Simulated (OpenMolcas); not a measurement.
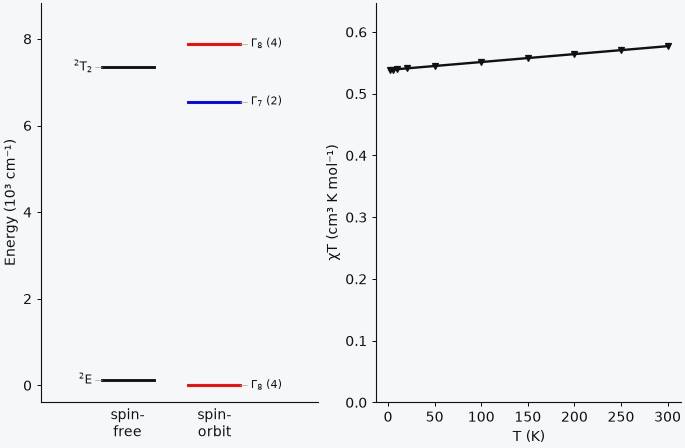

Levels of a 3d ion of charge +2 as a dopant in KMgF₃, a cluster with its 6 nearest F⁻ at 2.040 Å (octahedron) embedded in model potentials and point charges; the geometry was set, not optimised. Labels give the representation in O, Td, D4 or D3 as the site allows (double group for half-integer spin) where it could be assigned and, in brackets, the degeneracy; spin-free states, where drawn, share the zero of the spin-orbit levels. Computed with OpenMolcas: state-averaged SS-CASPT2, IPEA shift 0.25, sigma2 shift 0.3 hartree, the open shell active, basis ANO-RCC-VTZP on the metal and ANO-RCC-VDZP on the ligands, DKH2 scalar Hamiltonian, spin-orbit coupling by RASSI with atomic mean-field integrals. Powder susceptibility by Van Vleck's formula.

### Which ion is the dopant?

Cu²⁺ (3d⁹). The ground level is Γ₈, 4-fold degenerate, 100 % from states of spin multiplicity 2. The next level lies at 6,550 cm⁻¹ (Γ₇). The lowest spin-free state is ²E, from the free-ion D term; of the same spin there follows at 7,230 cm⁻¹ (²T₂) above it. A ligand-field fit to the spin-free states gives |10Dq| = 7,230 cm⁻¹. χT is 0.539 cm³ K mol⁻¹ at 2 K and 0.577 at 300 K, an effective moment of 2.15 μB.

Caveat: orbital doublet at a regular site, Jahn-Teller distortion not allowed for; single d shell for a late 3d ion, CASPT2 field may be too large; the geometry is set by hand, with no relaxation and no charge compensation.

Time and hardware: the OpenMolcas run behind this (15 atoms in its input) took 30 s of wall time on one thread of Intel Xeon Platinum 8488C (Sapphire Rapids). Command: `OMP_NUM_THREADS=1 MOLCAS_MEM=2457 MOLCAS_PROJECT=a pymolcas a.inp > a.log`. The host was shared with other jobs.
